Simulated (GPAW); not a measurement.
**Ballistic transport through a carbon nanotube (5, 5); one C replaced by O, cheap and dear**

Aim: T(E), conductance and thermopower of a carbon nanotube (5, 5); one C replaced by O, and what cheaper settings cost in accuracy.

Calculated with GPAW 26.7.0; GPAW LCAO, PAW setups; Landauer transmission from Green's functions with principal layers (ASE), zero bias.

### Step 1. Starting point

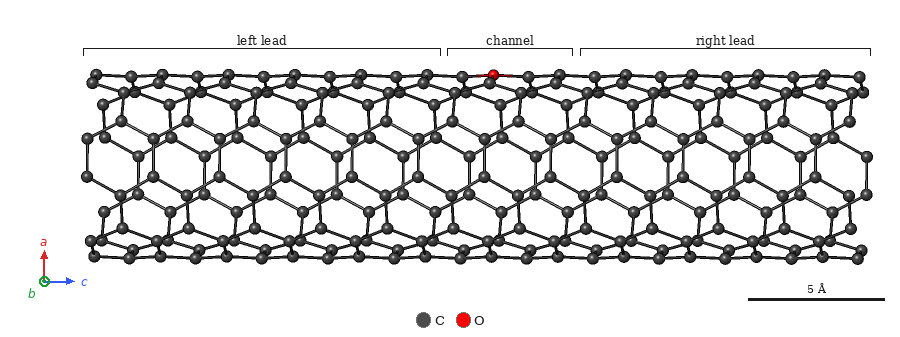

The starting structure, seen from the side, with the c axis across the page (carbon dark grey, oxygen red).

The cell holds 240 atoms: 239 C and 1 O. Cell: a = 14.780 Å, b = 14.780 Å, c = 29.514 Å, α = 90.0°, β = 90.0°, γ = 90.0°. Regions: left lead, 100 atoms (100 C); channel, 40 atoms (39 C and 1 O); right lead, 100 atoms (100 C). Vacuum lies along a and b. The structure is stacked along c, and the current runs across the ab planes.

### Step 2. Single-zeta polarised basis

One radial function a shell plus polarisation makes the matrices smaller; the question is what that costs.

run.py reads:

```python
import json
import numpy as np
from ase import Atoms
from ase.transport.calculators import TransportCalculator
from gpaw import GPAW, FermiDirac
from gpaw.lcao.tools import get_lcao_hamiltonian
from scipy.linalg import eigh

# The junction with lead layers at both ends, along the third cell vector
device = Atoms(
    ['C', 'C', 'C', 'C', 'C', 'C', 'C', 'C', 'C', 'C', 'C', 'C', 'C', 'C', 'C', 'C', 'C', 'C', 'C', 'C', 'C', 'C', 'C', 'C', 'C', 'C', 'C', 'C', 'C', 'C', 'C', 'C', 'C', 'C', 'C', 'C', 'C', 'C', 'C', 'C', 'C', 'C', 'C', 'C', 'C', 'C', 'C', 'C', 'C', 'C', 'C', 'C', 'C', 'C', 'C', 'C', 'C', 'C', 'C', 'C', 'C', 'C', 'C', 'C', 'C', 'C', 'C', 'C', 'C', 'C', 'C', 'C', 'C', 'C', 'C', 'C', 'C', 'C', 'C', 'C', 'C', 'C', 'C', 'C', 'C', 'C', 'C', 'C', 'C', 'C', 'C', 'C', 'C', 'C', 'C', 'C', 'C', 'C', 'C', 'C', 'C', 'C', 'C', 'C', 'C', 'C', 'C', 'C', 'C', 'C', 'C', 'C', 'C', 'C', 'C', 'C', 'C', 'C', 'C', 'C', 'C', 'C', 'C', 'C', 'C', 'C', 'C', 'C', 'C', 'O', 'C', 'C', 'C', 'C', 'C', 'C', 'C', 'C', 'C', 'C', 'C', 'C', 'C', 'C', 'C', 'C', 'C', 'C', 'C', 'C', 'C', 'C', 'C', 'C', 'C', 'C', 'C', 'C', 'C', 'C', 'C', 'C', 'C', 'C', 'C', 'C', 'C', 'C', 'C', 'C', 'C', 'C', 'C', 'C', 'C', 'C', 'C', 'C', 'C', 'C', 'C', 'C', 'C', 'C', 'C', 'C', 'C', 'C', 'C', 'C', 'C', 'C', 'C', 'C', 'C', 'C', 'C', 'C', 'C', 'C', 'C', 'C', 'C', 'C', 'C', 'C', 'C', 'C', 'C', 'C', 'C', 'C', 'C', 'C', 'C', 'C', 'C', 'C', 'C', 'C', 'C', 'C', 'C', 'C', 'C', 'C', 'C', 'C', 'C', 'C', 'C', 'C', 'C', 'C', 'C', 'C', 'C', 'C', 'C', 'C'],
    positions=[
        [4.07408, 8.09482, 0.61488],
        [4.64743, 9.38259, 0.61488],
        [4.64743, 5.39741, 0.61488],
        [5.69500, 4.45417, 0.61488],
        [7.03565, 10.76143, 0.61488],
        [8.43757, 10.61408, 0.61488],
        [8.43757, 4.16592, 0.61488],
        [9.65835, 4.87074, 0.61488],
        [10.48692, 8.76884, 0.61488],
        [10.78000, 7.39000, 0.61488],
        [4.00000, 7.39000, 1.84463],
        [4.29308, 6.01116, 1.84463],
        [5.12165, 9.90926, 1.84463],
        [6.34243, 10.61408, 1.84463],
        [6.34243, 4.16592, 1.84463],
        [7.74435, 4.01857, 1.84463],
        [9.08500, 10.32583, 1.84463],
        [10.13257, 9.38259, 1.84463],
        [10.13257, 5.39741, 1.84463],
        [10.70592, 6.68518, 1.84463],
        [4.07408, 8.09482, 3.07439],
        [4.64743, 9.38259, 3.07439],
        [4.64743, 5.39741, 3.07439],
        [5.69500, 4.45417, 3.07439],
        [7.03565, 10.76143, 3.07439],
        [8.43757, 10.61408, 3.07439],
        [8.43757, 4.16592, 3.07439],
        [9.65835, 4.87074, 3.07439],
        [10.48692, 8.76884, 3.07439],
        [10.78000, 7.39000, 3.07439],
[... 204 atom lines left out ...]
        [6.34243, 4.16592, 28.89927],
        [7.74435, 4.01857, 28.89927],
        [9.08500, 10.32583, 28.89927],
        [10.13257, 9.38259, 28.89927],
        [10.13257, 5.39741, 28.89927],
        [10.70592, 6.68518, 28.89927]],
    cell=[[14.78, 0.0, 0.0], [0.0, 14.78, 0.0], [0.0, 0.0, 29.51415]],
    pbc=True)

# One principal layer of the lead: the first 60 atoms of the device
lead = Atoms(
    ['C', 'C', 'C', 'C', 'C', 'C', 'C', 'C', 'C', 'C', 'C', 'C', 'C', 'C', 'C', 'C', 'C', 'C', 'C', 'C', 'C', 'C', 'C', 'C', 'C', 'C', 'C', 'C', 'C', 'C', 'C', 'C', 'C', 'C', 'C', 'C', 'C', 'C', 'C', 'C', 'C', 'C', 'C', 'C', 'C', 'C', 'C', 'C', 'C', 'C', 'C', 'C', 'C', 'C', 'C', 'C', 'C', 'C', 'C', 'C'],
    positions=[
        [4.07408, 8.09482, 0.61488],
        [4.64743, 9.38259, 0.61488],
        [4.64743, 5.39741, 0.61488],
        [5.69500, 4.45417, 0.61488],
        [7.03565, 10.76143, 0.61488],
        [8.43757, 10.61408, 0.61488],
        [8.43757, 4.16592, 0.61488],
        [9.65835, 4.87074, 0.61488],
        [10.48692, 8.76884, 0.61488],
        [10.78000, 7.39000, 0.61488],
        [4.00000, 7.39000, 1.84463],
        [4.29308, 6.01116, 1.84463],
        [5.12165, 9.90926, 1.84463],
        [6.34243, 10.61408, 1.84463],
        [6.34243, 4.16592, 1.84463],
        [7.74435, 4.01857, 1.84463],
        [9.08500, 10.32583, 1.84463],
        [10.13257, 9.38259, 1.84463],
        [10.13257, 5.39741, 1.84463],
        [10.70592, 6.68518, 1.84463],
        [4.07408, 8.09482, 3.07439],
        [4.64743, 9.38259, 3.07439],
        [4.64743, 5.39741, 3.07439],
        [5.69500, 4.45417, 3.07439],
        [7.03565, 10.76143, 3.07439],
        [8.43757, 10.61408, 3.07439],
        [8.43757, 4.16592, 3.07439],
        [9.65835, 4.87074, 3.07439],
        [10.48692, 8.76884, 3.07439],
        [10.78000, 7.39000, 3.07439],
        [4.00000, 7.39000, 4.30415],
        [4.29308, 6.01116, 4.30415],
        [5.12165, 9.90926, 4.30415],
        [6.34243, 10.61408, 4.30415],
        [6.34243, 4.16592, 4.30415],
        [7.74435, 4.01857, 4.30415],
        [9.08500, 10.32583, 4.30415],
        [10.13257, 9.38259, 4.30415],
        [10.13257, 5.39741, 4.30415],
        [10.70592, 6.68518, 4.30415],
        [4.07408, 8.09482, 5.53390],
        [4.64743, 9.38259, 5.53390],
        [4.64743, 5.39741, 5.53390],
        [5.69500, 4.45417, 5.53390],
        [7.03565, 10.76143, 5.53390],
        [8.43757, 10.61408, 5.53390],
        [8.43757, 4.16592, 5.53390],
        [9.65835, 4.87074, 5.53390],
        [10.48692, 8.76884, 5.53390],
        [10.78000, 7.39000, 5.53390],
        [4.00000, 7.39000, 6.76366],
        [4.29308, 6.01116, 6.76366],
        [5.12165, 9.90926, 6.76366],
        [6.34243, 10.61408, 6.76366],
        [6.34243, 4.16592, 6.76366],
        [7.74435, 4.01857, 6.76366],
        [9.08500, 10.32583, 6.76366],
        [10.13257, 9.38259, 6.76366],
        [10.13257, 5.39741, 6.76366],
        [10.70592, 6.68518, 6.76366]],
    cell=[[14.78, 0.0, 0.0], [0.0, 14.78, 0.0], [0.0, 0.0, 7.37854]],
    pbc=True)

settings = dict(mode='lcao', basis='szp(dzp)', xc='PBE', h=0.18,
                occupations=FermiDirac(0.1), maxiter=250,
                mixer=dict(beta=0.1, nmaxold=8, weight=100.0),
                convergence=dict(density=0.0001))
energies = np.arange(-2, 2 + 1e-9, 0.05)
eta = 0.0001
n1, n2 = 1, 1
# k and -k transmit alike, so half of the mesh across the current serves
mesh = [(i, j) for i in range(n1) for j in range(n2) if (i, j) <= (-i % n1, -j % n2)]
weights = np.array([1 if (i, j) == (-i % n1, -j % n2) else 2 for i, j in mesh]) / (n1 * n2)

# [... helper functions left out ...]
fermi_lead = ground_state(lead, (1, 1, 15), 'lead.txt')
fermi_device = ground_state(device, (1, 1, 3), 'device.txt')
# [... loop over the mesh left out, but for ...]
        # Shift the lead onto the potential of the device's first layer
        shift = ((H[:, 0, 0] - H0[:, 0, 0]) / S0[0, 0]).real.mean()
# [...]
kT = 8.617333e-5 * 77
bias = [0.1, 0.2, 0.5, 1.0, 1.5, 2.0]
# [... integrals and printing left out ...]
```

Run with:

```console
> OMP_NUM_THREADS=1 OPENBLAS_NUM_THREADS=1 python run.py
```

The program printed:

```text
basis functions: device 2160, principal layer 540
Fermi level: lead -2.5892 eV, device -2.4994 eV; lead shifted by -0.0088 eV
largest coupling past the next layer 3.34e-15 eV, largest misfit of the first layer 0.049 eV
  E-E_F (eV)   T (one spin)  [channel counts left out]
    -2.000    4.4683e+00
    -1.950    4.4425e+00
    -1.900    4.2518e+00
    -1.850    4.9559e+00
    -1.800    4.8299e+00
    -1.750    4.6746e+00
    -1.700    4.4673e+00
    -1.650    4.1815e+00
    -1.600    3.7934e+00
    -1.550    3.2888e+00
    -1.500    2.6808e+00
    -1.450    2.0278e+00
    -1.400    1.9616e+00
    -1.350    1.9526e+00
    -1.300    1.9445e+00
    -1.250    1.9366e+00
[...]
1.650    7.9559e+00
     1.700    7.9652e+00
     1.750    7.9879e+00
     1.800    7.9888e+00
     1.850    7.9840e+00
     1.900    7.9731e+00
     1.950    7.9555e+00
     2.000    7.9303e+00
conductance at 77 K: 1.1502 G0 a cell; thermopower -2.616 uV/K
current from the zero-bias T(E) at 0.1 V: 8.9229 uA
current from the zero-bias T(E) at 0.2 V: 17.927 uA
current from the zero-bias T(E) at 0.5 V: 46.439 uA
current from the zero-bias T(E) at 1.0 V: 103.09 uA
current from the zero-bias T(E) at 1.5 V: 169.61 uA
current from the zero-bias T(E) at 2.0 V: 233.11 uA
```

The job ended after 66 min (1 thread of Arm Neoverse V2, shared host; peak memory 5.7 GiB).

Numbers from this step:

```
conductance                                    : 1.150 G₀
thermopower                                    : -2.616 μV/K
largest coupling past the next principal layer : 3.34e-15 eV
largest misfit of the first principal layer    : 0.04851 eV
shift that aligns the lead                     : -0.008803 eV
basis functions of the junction                : 2160
basis functions of a principal layer           : 540
transmission at the Fermi level (one spin)     : 1.150
```

One spin. The transmission, zone mean by energy, zero at the Fermi level:

```csv
energy (eV),"transmission, zone mean"
-2.0000,4.47
-1.8500,4.96
-1.7500,4.67
-1.5000,2.68
-1.2500,1.94
-1.0000,1.88
-0.7500,1.75
-0.5000,1.48
-0.2500,1.06
0.0000,1.15
0.2500,1.54
0.5000,1.75
0.7000,1.83
0.7500,1.82
1.0000,1.31
1.2500,4.65
1.5000,7.82
1.7500,7.99
2.0000,7.93
```

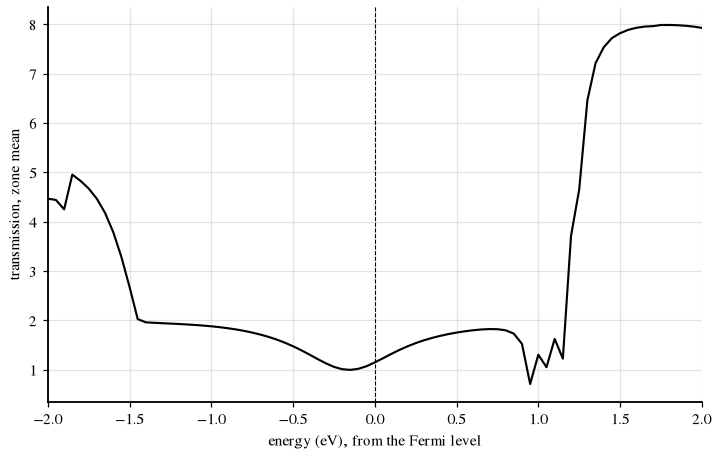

Transmission, zone mean against energy.

Not self-consistent under bias; the bias window is split evenly. Current through one cell, from the zero-bias transmission against bias:

```csv
bias (V),"current through one cell, from the zero-bias transmission (μA)"
0.100,8.92
0.200,17.9
0.500,46.4
1.000,103
1.500,170
2.000,233
```

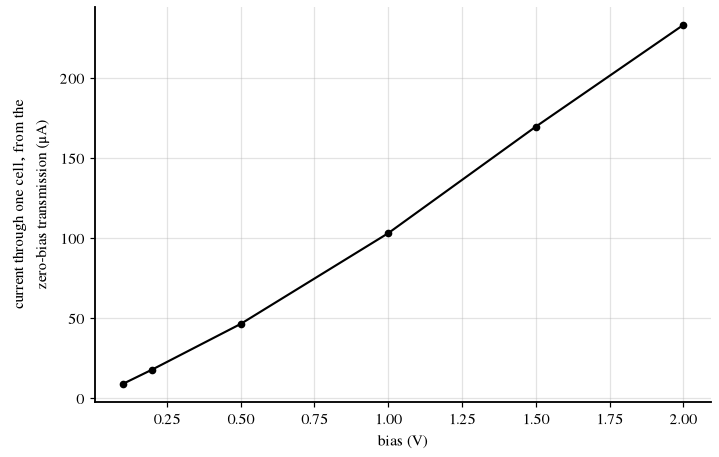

Current through one cell, from the zero-bias transmission against bias.

Table of transmission of the three most open eigenchannels by energy, zero at the Fermi level:

```csv
energy (eV),channel 1,channel 2,channel 3
-2.0000,0.999,0.998,0.940
-1.7500,0.999,0.963,0.882
-1.5000,0.999,0.981,0.255
-1.2500,0.998,0.938,3.0e-11
-1.0000,0.998,0.884,0
-0.7500,0.998,0.757,0
-0.5000,0.998,0.479,0
-0.2500,0.998,0.0614,0
0.0000,0.998,0.152,0
0.2500,0.997,0.544,0
0.5000,0.993,0.762,0
0.7500,0.966,0.857,1.4e-11
1.0000,0.897,0.409,1.1e-8
1.2500,0.999,0.966,0.957
1.5000,0.999,0.996,0.996
1.7500,0.999,0.998,0.997
2.0000,0.999,0.998,0.998
```

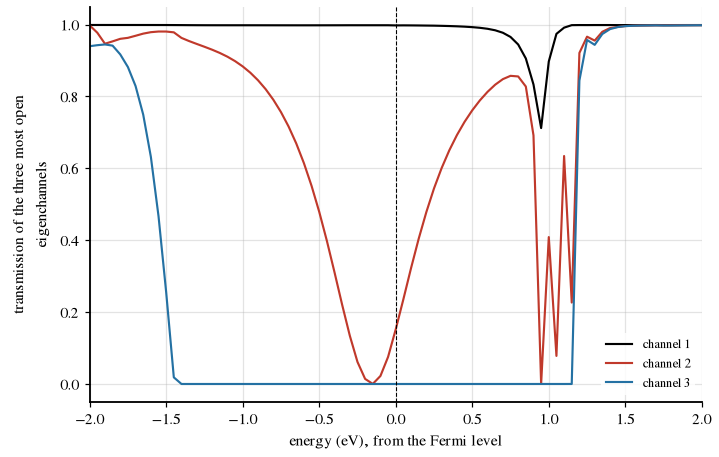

Transmission of the three most open eigenchannels against energy.

Couplings past the next layer reach 3.3e-15 eV, small enough to drop; the matrix elements of the cell's first layer differ from the bulk lead's by up to 0.049 eV. That layer keeps its own values in the calculation, and only beyond it is the lead taken as perfect.

### Step 3. Minimal basis, basis sz(dzp)

One function for each valence shell of the setup, as for a first survey of a large system.

Edit run.py of step 2 so:

```diff
@@ -119,3 +119,3 @@
 
-settings = dict(mode='lcao', basis='szp(dzp)', xc='PBE', h=0.18,
+settings = dict(mode='lcao', basis='sz(dzp)', xc='PBE', h=0.18,
                 occupations=FermiDirac(0.1), maxiter=250,
```

The program printed:

```text
basis functions: device 960, principal layer 240
Fermi level: lead -3.3233 eV, device -3.2192 eV; lead shifted by -0.0098 eV
largest coupling past the next layer 3.58e-15 eV, largest misfit of the first layer 0.056 eV
  E-E_F (eV)   T (one spin)  [channel counts left out]
    -2.000    4.2766e+00
    -1.950    5.0058e+00
    -1.900    4.8704e+00
    -1.850    4.7188e+00
    -1.800    4.5333e+00
    -1.750    4.2929e+00
    -1.700    3.9814e+00
    -1.650    3.5894e+00
    -1.600    3.1228e+00
    -1.550    2.6121e+00
    -1.500    2.1110e+00
    -1.450    1.9675e+00
    -1.400    1.9592e+00
    -1.350    1.9516e+00
    -1.300    1.9441e+00
    -1.250    1.9362e+00
[...]
1.650    6.5847e+00
     1.700    7.2898e+00
     1.750    7.5921e+00
     1.800    7.7479e+00
     1.850    7.8382e+00
     1.900    7.8937e+00
     1.950    7.9267e+00
     2.000    7.9257e+00
conductance at 77 K: 1.0752 G0 a cell; thermopower -1.909 uV/K
current from the zero-bias T(E) at 0.1 V: 8.3506 uA
current from the zero-bias T(E) at 0.2 V: 16.815 uA
current from the zero-bias T(E) at 0.5 V: 43.964 uA
current from the zero-bias T(E) at 1.0 V: 98.397 uA
current from the zero-bias T(E) at 1.5 V: 162.76 uA
current from the zero-bias T(E) at 2.0 V: 231.24 uA
```

It took 8.8 min on 1 thread; peak memory 3.8 GiB.

Numbers from this step:

```yaml
conductance: 1.075 G₀
thermopower: -1.909 μV/K
largest_coupling_past_the_next_principal_layer: 3.58e-15 eV
largest_misfit_of_the_first_principal_layer: 0.05634 eV
shift_that_aligns_the_lead: -0.009819 eV
basis_functions_of_the_junction: 960
basis_functions_of_a_principal_layer: 240
transmission_at_the_fermi_level_one_spin: 1.074
```

One spin. Transmission, zone mean against energy, zero at the Fermi level:

```csv
energy (eV),"transmission, zone mean"
-2.000,4.28
-1.950,5.01
-1.800,4.53
-1.600,3.12
-1.400,1.96
-1.200,1.93
-1.000,1.88
-0.800,1.78
-0.600,1.60
-0.400,1.31
-0.200,1.03
0.000,1.07
0.200,1.35
0.400,1.56
0.600,1.70
0.800,1.76
1.000,1.58
1.200,0.987
1.400,3.69
1.600,4.93
1.800,7.75
2.000,7.93
```

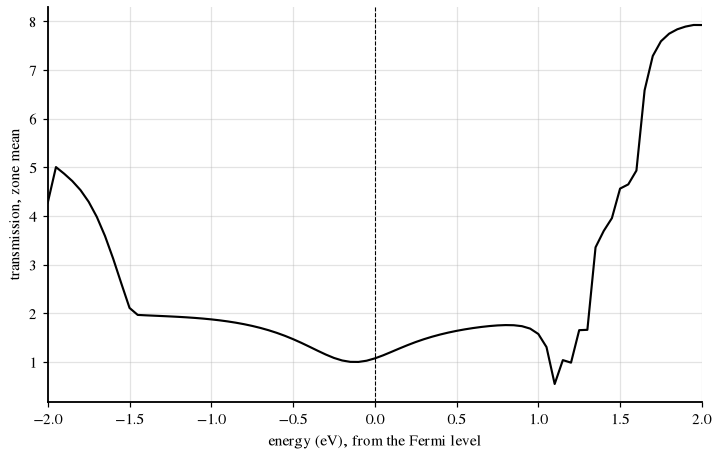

Transmission, zone mean, plotted against energy.

Not self-consistent under bias; the bias window is split evenly. Table of current through one cell, from the zero-bias transmission by bias:

```csv
bias (V),"current through one cell, from the zero-bias transmission (μA)"
0.100,8.35
0.200,16.8
0.500,44.0
1.000,98.4
1.500,163
2.000,231
```

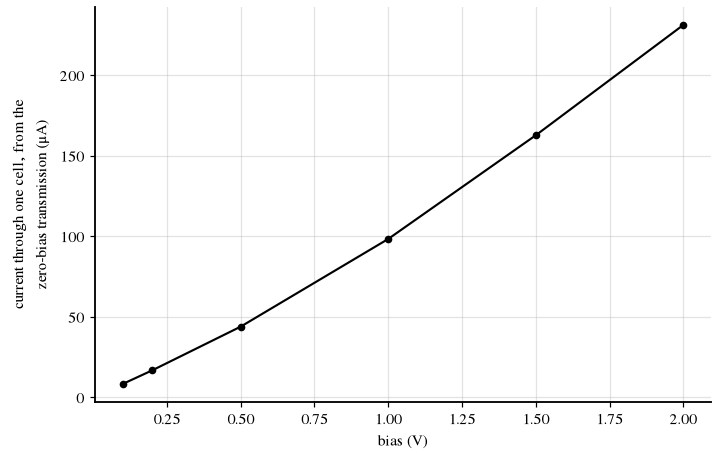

Current through one cell, from the zero-bias transmission against bias.

The transmission of the three most open eigenchannels by energy, zero at the Fermi level:

```csv
energy (eV),channel 1,channel 2,channel 3
-2.000,0.999,0.950,0.940
-1.500,0.999,0.981,0.0475
-1.000,0.998,0.877,0
-0.500,0.998,0.471,0
0.000,0.998,0.0762,0
0.500,0.994,0.646,0
1.000,0.823,0.753,1.7e-10
1.500,0.999,0.997,0.964
2.000,0.999,0.998,0.998
```

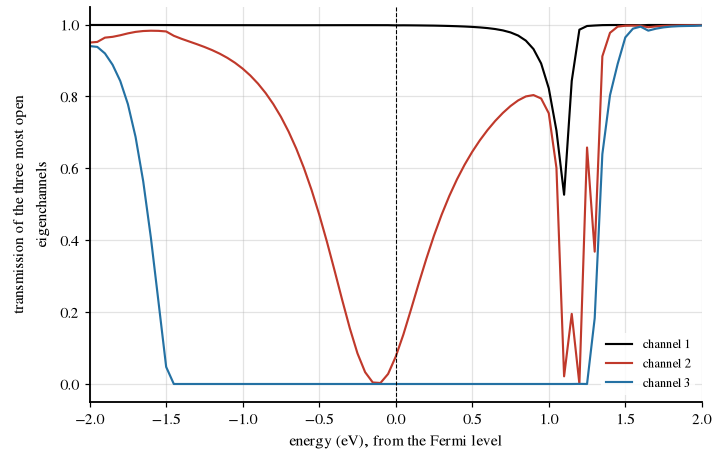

Transmission of the three most open eigenchannels against energy.

The transmission at the Fermi level comes to 1.07. The current reaches 231 μA at 2 V, 1.4 times what the ratio of current to bias at 0.1 V would give.

(Part 1 of 2 ends here.)

[Logs are printed without paths, hosts, clocks, repeated set-up lines and the standing remarks that a program may print on its own settings, such as how far it seeks lower states.]

[Hosts, paths, dates, database ids (printed as entryN), source tags and the programs' standing remarks are cut or masked in the printed files.]
